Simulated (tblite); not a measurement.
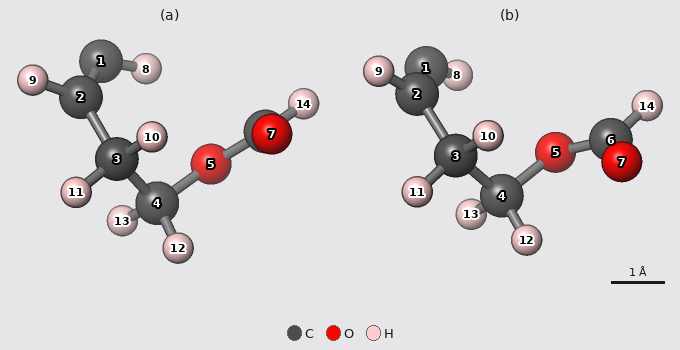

The structure of C5H7O2 (multiplicity 2) before (left) and after (right) a relaxation, at one scale.

Style: ball-and-stick. Shown at a tilt.

The calculation used GFN2-xTB geometry optimisation, gas phase in tblite. 

Question: Summarise the run.

Answer: The energy falls by 0.571 eV in 76 geometry steps. The atom that moves furthest after the best rigid fit is H8 (0.69 Å). By element the largest moves are H 0.69 Å, O 0.56 Å, C 0.34 Å. Some distances before and after: C6–O7 1.257 → 1.196 Å, O5–C6 1.361 → 1.319 Å, C2–C3 1.490 → 1.526 Å, C6–H14 1.071 → 1.103 Å. Bond angles that change, for instance: C2–C1–H8 129.3° → 140.8°, O5–C6–H14 119.5° → 108.7°, C4–O5–C6 127.4° → 116.9°.

The GFN2-xTB geometry optimisation behind this (14 atoms in its input) took 0.29 s of wall time on one thread of Arm Neoverse V2, with a peak memory of 0.18 GiB. The host was shared, so the time is rough.
